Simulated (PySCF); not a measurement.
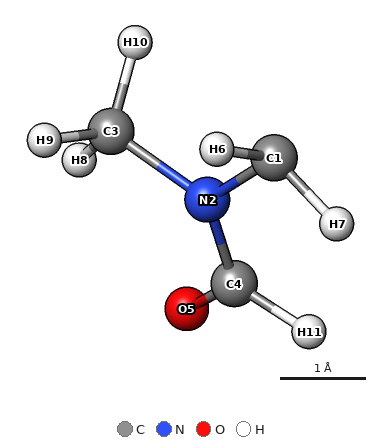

The input geometry (ball-and-stick view, seen at a tilt; atoms are numbered from 1 in the order of the input).

# Geometry relaxation of C3H6NO (charge −1)

C3H6NO, charge −1, SMILES [CH2-]N(C)C=O, computed with PBE0-D3(BJ)/ma-def2-SVP geometry optimisation, gas phase (PySCF 2.14.0).

The program's output
```
step   0  E = -247.41538462  max force = 0.015886
step   1  E = -247.41721395  max force = 0.004013
step   2  E = -247.41754903  max force = 0.001718
step   3  E = -247.41764582  max force = 0.000506
step   4  E = -247.41765634  max force = 0.000377
optimisation converged
```

Trajectory as extended XYZ (Å, eV, eV/Å), 5 frames, from step=0 to step=4
```
11
Properties=species:S:1:pos:R:3:forces:R:3 step=0 energy=-6732.51554
C     1.2909   -0.0215    0.4792    0.6997  -0.1094  -0.0034
N    -0.0476    0.0321   -0.0408   -0.3177  -0.5348   0.3394
C    -0.9090   -1.0492    0.3667   -0.0703   0.3820  -0.2218
C    -0.5980    1.0493   -0.6823   -0.8169   0.3137  -0.3005
O    -1.8146    1.2035   -0.9439    0.2910   0.0529  -0.0172
H     1.7266   -0.9982    0.1638    0.0345   0.0312   0.0186
H     1.8822    0.7670   -0.0296    0.0089   0.0596   0.0920
H    -1.9369   -0.7814    0.1134   -0.2667  -0.0270  -0.0794
H    -0.6345   -1.9765   -0.1518    0.1237  -0.2393  -0.1097
H    -0.8175   -1.2192    1.4433    0.1381   0.0091   0.2986
H     0.1404    1.8283   -0.9626    0.1759   0.0619  -0.0167
11
Properties=species:S:1:pos:R:3:forces:R:3 step=1 energy=-6732.56532
C     1.3170   -0.1006    0.4273   -0.0007   0.0646  -0.1476
N    -0.0681    0.0032   -0.0268    0.0300  -0.0450   0.0002
C    -0.9338   -1.0693    0.3716   -0.0107  -0.0730   0.0992
C    -0.6084    1.0592   -0.6401    0.1475   0.2063   0.0671
O    -1.8108    1.2907   -0.8526   -0.1055  -0.0671  -0.0343
H     1.7870   -0.9443   -0.1293    0.0263  -0.0293   0.0060
H     1.8354    0.8272    0.1072   -0.0107  -0.0184   0.0796
H    -1.9688   -0.8420    0.0811   -0.0307   0.0124  -0.0368
H    -0.6142   -2.0159   -0.1071   -0.0071   0.0381   0.0420
H    -0.8580   -1.2096    1.4651   -0.0166  -0.0144  -0.0543
H     0.1758    1.8072   -0.9170   -0.0218  -0.0742  -0.0210
11
Properties=species:S:1:pos:R:3:forces:R:3 step=2 energy=-6732.57444
C     1.3304   -0.1382    0.3760   -0.0661   0.0324  -0.0819
N    -0.0667   -0.0134   -0.0348    0.0245   0.0884  -0.0231
C    -0.9405   -1.0757    0.3800   -0.0021  -0.0559   0.0040
C    -0.6106    1.0641   -0.6156    0.0224  -0.0855   0.0387
O    -1.8174    1.3076   -0.7901    0.0241  -0.0114   0.0142
H     1.8193   -0.8935   -0.2823    0.0025  -0.0132   0.0115
H     1.8199    0.8378    0.1917    0.0237   0.0076   0.0331
H    -1.9670   -0.8655    0.0415    0.0209  -0.0106   0.0162
H    -0.5945   -2.0358   -0.0487   -0.0179   0.0474   0.0307
H    -0.9020   -1.1780    1.4793   -0.0338  -0.0027  -0.0366
H     0.1769    1.7943   -0.9187    0.0018   0.0035  -0.0068
11
Properties=species:S:1:pos:R:3:forces:R:3 step=3 energy=-6732.57707
C     1.3362   -0.1587    0.3399   -0.0132   0.0186  -0.0233
N    -0.0649   -0.0195   -0.0399   -0.0037  -0.0071  -0.0168
C    -0.9434   -1.0767    0.3843    0.0019   0.0033  -0.0169
C    -0.6106    1.0647   -0.6044    0.0153   0.0071   0.0260
O    -1.8182    1.3253   -0.7414    0.0153  -0.0160   0.0017
H     1.8285   -0.8699   -0.3625   -0.0046  -0.0078   0.0092
H     1.8222    0.8296    0.2332    0.0111   0.0062   0.0080
H    -1.9611   -0.8843    0.0115    0.0028  -0.0097   0.0151
H    -0.5762   -2.0435   -0.0032    0.0018   0.0064   0.0007
H    -0.9424   -1.1492    1.4859   -0.0164   0.0065  -0.0002
H     0.1783    1.7856   -0.9281   -0.0102  -0.0077  -0.0035
11
Properties=species:S:1:pos:R:3:forces:R:3 step=4 energy=-6732.57736
C     1.3381   -0.1574    0.3295   -0.0065  -0.0062   0.0171
N    -0.0638   -0.0204   -0.0442    0.0047   0.0111  -0.0006
C    -0.9420   -1.0744    0.3887    0.0038  -0.0004  -0.0044
C    -0.6121    1.0646   -0.6036   -0.0029  -0.0170  -0.0194
O    -1.8209    1.3234   -0.7334    0.0009   0.0069   0.0118
H     1.8281   -0.8755   -0.3664    0.0000  -0.0059  -0.0046
H     1.8276    0.8288    0.2228   -0.0030   0.0066  -0.0036
H    -1.9568   -0.8950    0.0025    0.0014  -0.0016  -0.0003
H    -0.5638   -2.0446    0.0231    0.0028  -0.0043  -0.0013
H    -0.9580   -1.1281    1.4914    0.0001   0.0067   0.0019
H     0.1740    1.7834   -0.9368   -0.0012   0.0042   0.0035
```

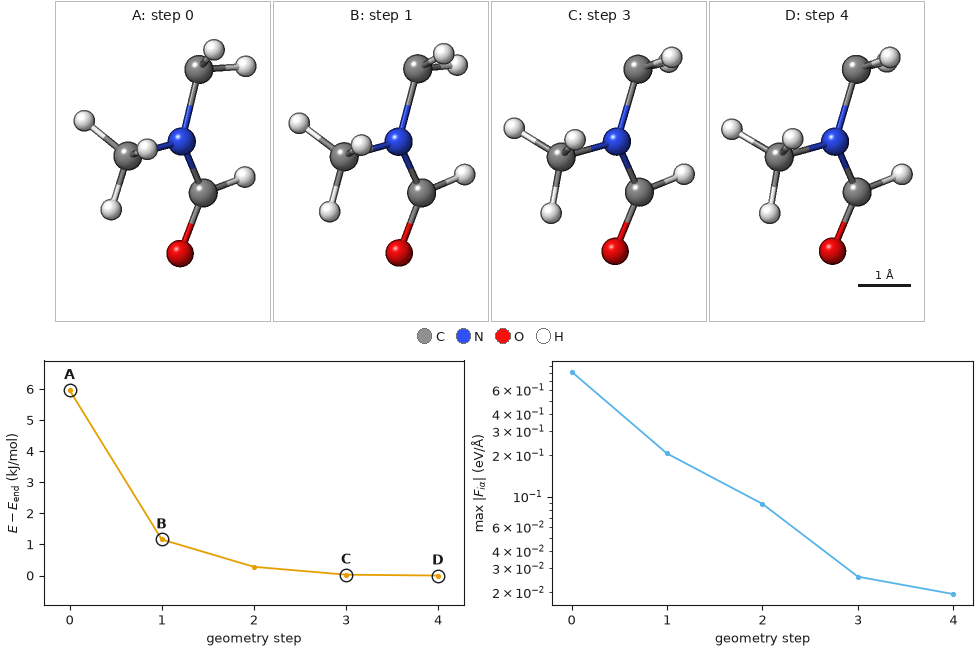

Frames of the relaxation (ball-and-stick view, seen at a tilt) above the curves, on which the letters mark them (steps are counted from 0).

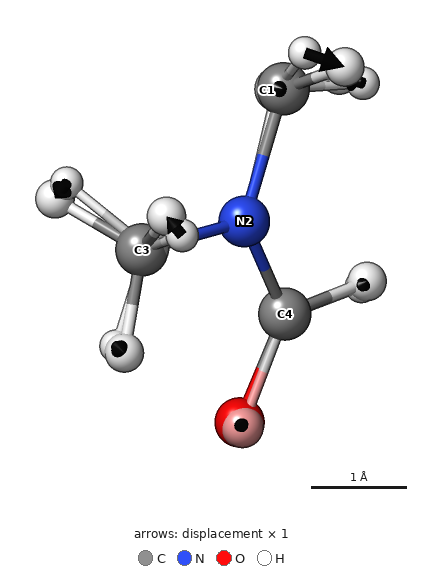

Start (faint) and end (solid) with the displacements as black arrows, at true length (ball-and-stick view, seen at a tilt). The two geometries are laid on each other by the best rigid fit. After 4 geometry steps the energy has fallen by 5.96 kJ/mol. Largest force component: 0.82 eV/Å at the start, 0.019 eV/Å at the end. H6 moves most after the best rigid fit: 0.45 Å. Largest moves by element: H 0.45 Å, C 0.15 Å, O 0.12 Å, N 0.05 Å. Among the contacts that change: C1–N2 1.437 → 1.457 Å, N2–C4 1.323 → 1.338 Å, C4–O5 1.254 → 1.243 Å, C3–H10 1.094 → 1.104 Å. Among the angles that change: H6–C1–H7 106.5° → 108.7°. (Atoms are counted from 1 in the order of the input.)

This output came from the following input.

The input
```
{"job": {"xc": "PBE0", "basis": "ma-def2-SVP", "d3": "d3bj", "grid": 1, "kind": "geom"}, "charge": -1, "multiplicity": 1}
C      1.290856    -0.021546     0.479161
N     -0.047558     0.032127    -0.040827
C     -0.908998    -1.049154     0.366720
C     -0.598024     1.049270    -0.682331
O     -1.814617     1.203472    -0.943890
H      1.726636    -0.998242     0.163751
H      1.882197     0.766987    -0.029600
H     -1.936907    -0.781434     0.113391
H     -0.634532    -1.976536    -0.151809
H     -0.817539    -1.219190     1.443269
H      0.140351     1.828266    -0.962617
```

The first line tells a small driver script what to run in PySCF; the rest is the geometry in Å.

Run as:
```bash
OMP_NUM_THREADS=1 python <driver script> task.json out
```

Results in brief

```csv
quantity,value
outcome,converged
total energy,−247.417656 hartree
point group,C1
hardware,"1 CPU thread, shared host"
wall time,16 s
peak memory,0.52 GiB
```

Hardware used: one thread of AMD EPYC 7B13. The machine was shared with other jobs.
